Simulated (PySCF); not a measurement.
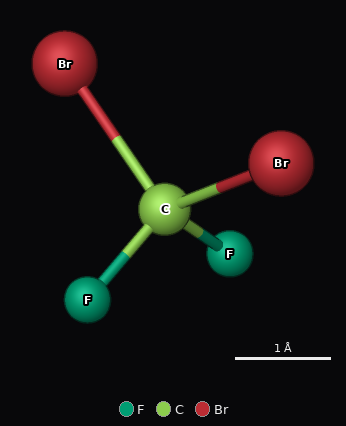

The starting structure (ball-and-stick view, seen at a tilt). Bond lengths as drawn: Br–C 1.95 Å and C–F 1.32 Å.

Run report: CBr$_{2}$F$_{2}$, geometry relaxation

CBr$_{2}$F$_{2}$ (Methane, dibromodifluoro-), SMILES FC(F)(Br)Br, computed with LDA/6-311G** tight geometry optimisation and Hessian, gas phase (PySCF 2.14.0).

Log:
```
step   0  E = -146327.1568545 eV  max force = 0.14109
step   1  E = -146327.1589825 eV  max force = 0.04864
step   2  E = -146327.1591501 eV  max force = 0.00429
step   3  E = -146327.1591515 eV  max force = 0.00159
step   4  E = -146327.1591515 eV  max force = 0.00159
step   5  E = -146327.1591515 eV  max force = 0.00121
harmonic wavenumbers (cm-1): 160.4 274.0 322.7 334.6 361.9 626.3 785.6 1104.6 1185.6
```

Trajectory as extended XYZ (Å, eV, eV/Å), 6 frames, from step=0 to step=5:
```
5
Properties=species:S:1:pos:R:3:forces:R:3 step=0 energy=-146327.15685
F    -0.1051   -0.9700   -1.0173    0.0105   0.0970   0.0101
C    -0.0058   -0.1264   -0.0045    0.0064   0.0452  -0.0028
F    -0.0574   -0.8211    1.1190    0.0064   0.0976  -0.0258
Br    1.7000    0.8058   -0.1072   -0.1411  -0.1085   0.0103
Br   -1.4972    1.1232   -0.0587    0.1178  -0.1314   0.0081
5
Properties=species:S:1:pos:R:3:forces:R:3 step=1 energy=-146327.15898
F    -0.1041   -0.9619   -1.0204   -0.0033  -0.0220  -0.0053
C    -0.0052   -0.1219   -0.0049   -0.0027  -0.0166   0.0013
F    -0.0569   -0.8125    1.1208   -0.0021  -0.0213   0.0088
Br    1.6937    0.7957   -0.1065    0.0486   0.0246  -0.0026
Br   -1.4930    1.1120   -0.0578   -0.0406   0.0353  -0.0023
5
Properties=species:S:1:pos:R:3:forces:R:3 step=2 energy=-146327.15915
F    -0.1042   -0.9629   -1.0200   -0.0006  -0.0009   0.0007
C    -0.0053   -0.1225   -0.0048    0.0003   0.0022  -0.0002
F    -0.0569   -0.8135    1.1206   -0.0008  -0.0008  -0.0003
Br    1.6963    0.7968   -0.1066   -0.0032  -0.0011   0.0002
Br   -1.4953    1.1136   -0.0579    0.0043   0.0006  -0.0004
5
Properties=species:S:1:pos:R:3:forces:R:3 step=3 energy=-146327.15915
F    -0.1043   -0.9631   -1.0199   -0.0005   0.0005   0.0001
C    -0.0053   -0.1226   -0.0048   -0.0002  -0.0003   0.0001
F    -0.0569   -0.8138    1.1205   -0.0007   0.0007   0.0000
Br    1.6959    0.7971   -0.1066    0.0009  -0.0016   0.0001
Br   -1.4949    1.1138   -0.0579    0.0004   0.0007  -0.0003
5
Properties=species:S:1:pos:R:3:forces:R:3 step=4 energy=-146327.15915
F    -0.1043   -0.9631   -1.0199   -0.0005   0.0005   0.0001
C    -0.0053   -0.1226   -0.0048   -0.0002  -0.0003   0.0001
F    -0.0569   -0.8138    1.1205   -0.0007   0.0007   0.0000
Br    1.6959    0.7971   -0.1066    0.0009  -0.0016   0.0001
Br   -1.4949    1.1138   -0.0579    0.0004   0.0007  -0.0003
5
Properties=species:S:1:pos:R:3:forces:R:3 step=5 energy=-146327.15915
F    -0.1043   -0.9631   -1.0199   -0.0006   0.0000   0.0001
C    -0.0053   -0.1225   -0.0048   -0.0001   0.0000   0.0000
F    -0.0569   -0.8137    1.1205   -0.0007   0.0002   0.0001
Br    1.6959    0.7970   -0.1066    0.0006  -0.0012   0.0001
Br   -1.4949    1.1137   -0.0579    0.0008   0.0011  -0.0003
```

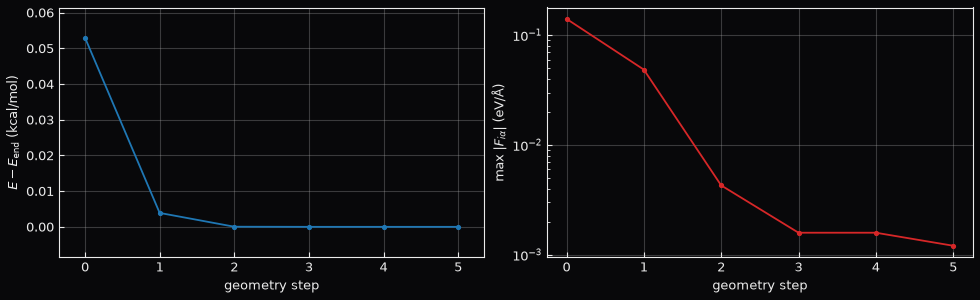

Progress of the relaxation, step by step (steps are counted from 0). The largest moves after the best rigid fit, 0.010 Å, are those of Br4 and Br5. Largest moves by element: Br 0.010 Å, F 0.008 Å, C 0.004 Å. Distances before and after: C2–Br4 1.947 → 1.937 Å. Over 5 geometry steps the energy falls by 0.05 kcal/mol. The largest force component goes from 0.14 to 0.0012 eV/Å. (Atoms are counted from 1 in the order of the input.)

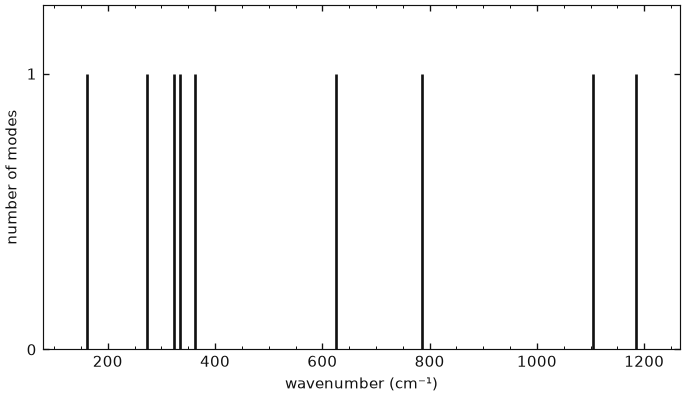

Harmonic vibrational wavenumbers from the force constants; neighbouring modes closer than 5 cm⁻¹ are counted in one stick. 9 modes from 160 to 1186 cm⁻¹, none imaginary.

This output came from the following input.

Input:
```
{"job": {"xc": "LDA", "basis": "6-311G**", "grid": 2, "temperatures": [200, 500], "j": false, "kind": "geom"}, "charge": 0, "multiplicity": 1}
F     -0.105128    -0.969990    -1.017265
C     -0.005776    -0.126410    -0.004473
F     -0.057431    -0.821148     1.118964
Br     1.700010     0.805802    -0.107220
Br    -1.497187     1.123156    -0.058746
```

The first line tells a small driver script what to run in PySCF; the rest is the geometry in Å.

Command:
```bash
OMP_NUM_THREADS=1 python <driver script> task.json out
```

Results in brief:

- outcome: converged
- wavenumbers, lowest and highest: 160 and 1186 cm⁻¹
- hardware: 1 CPU thread, shared host
- wall time: 4.9 min
- peak memory: 0.5 GiB

Hardware: one thread of Arm Neoverse V1. The machine was shared with other jobs.
